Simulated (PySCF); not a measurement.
Input

```
{"job": {"kind": "nmr", "xc": "PBE0", "basis": "pcSseg-1"}, "charge": 0, "multiplicity": 1}
C      3.709590     0.513924     1.175567
O      2.395262     0.086793     0.949507
Si     1.394564     0.464968    -0.255198
F      2.078692     0.031587    -1.661914
C     -0.108476    -0.597836     0.058774
C     -0.679323    -1.472967    -1.026531
C     -1.400939    -0.232991    -0.622087
C     -2.688516    -0.306180     0.160655
C     -2.904573     0.914848     1.010496
O     -2.180984     1.867221     1.065366
H      4.095559    -0.034681     2.034482
H      3.730861     1.584029     1.389622
H      4.335653     0.316379     0.303846
H      1.166119     1.885998    -0.454862
H     -0.217603    -0.981897     1.065343
H     -0.183817    -1.486791    -1.984728
H     -1.097037    -2.427835    -0.740973
H     -1.368136     0.603141    -1.309146
H     -3.552669    -0.399714    -0.506143
H     -2.697113    -1.180426     0.817697
H     -3.836035     0.869371     1.612674
```

Run with:

```sh
OMP_NUM_THREADS=1 python probes_run.py task.json out
```

Geometry: GFN2-xTB.

Theory: PBE0/pcSseg-1, SCF density, gas phase, non-relativistic in PySCF 2.14.0.

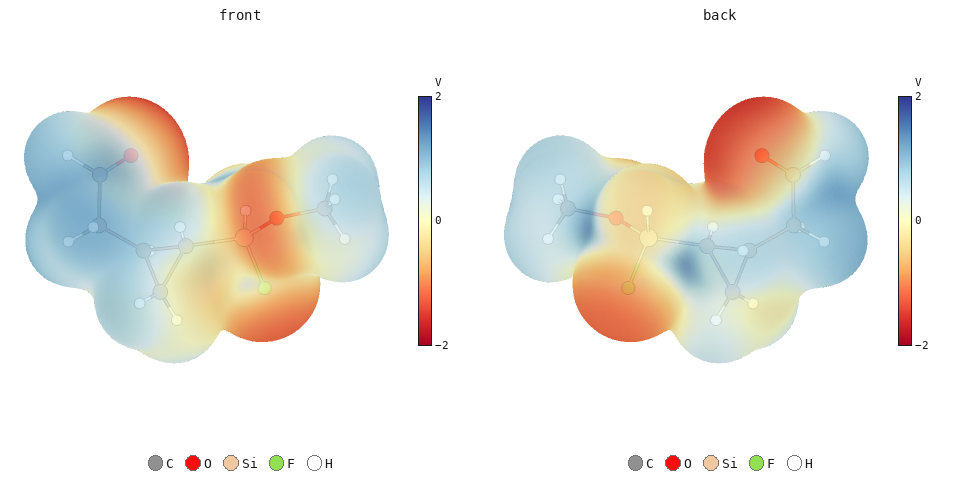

C₆H₁₁FO₂Si. The molecular electrostatic potential painted on the density surface at 0.002 e/bohr³, seen from the front and from behind; red is negative and blue positive.

Which sites attract a positive test charge, and which a negative one?

Answer. A positive charge is drawn to the negative regions and a negative charge to the positive ones. The most negative region (about −1.6 V) lies over O10, the most positive (about +1.3 V) over Si3. O10 is a likely acceptor of a hydrogen bond.

What dipole moment does the calculation give?

Answer. Its dipole moment is 2.11 D.

The PBE0/pcSseg-1 NMR shielding run behind this (21 atoms in its input) took 2 min of wall time on one thread of Arm Neoverse N1, with a peak memory of 1.1 GiB. The host was shared, so the time is rough.
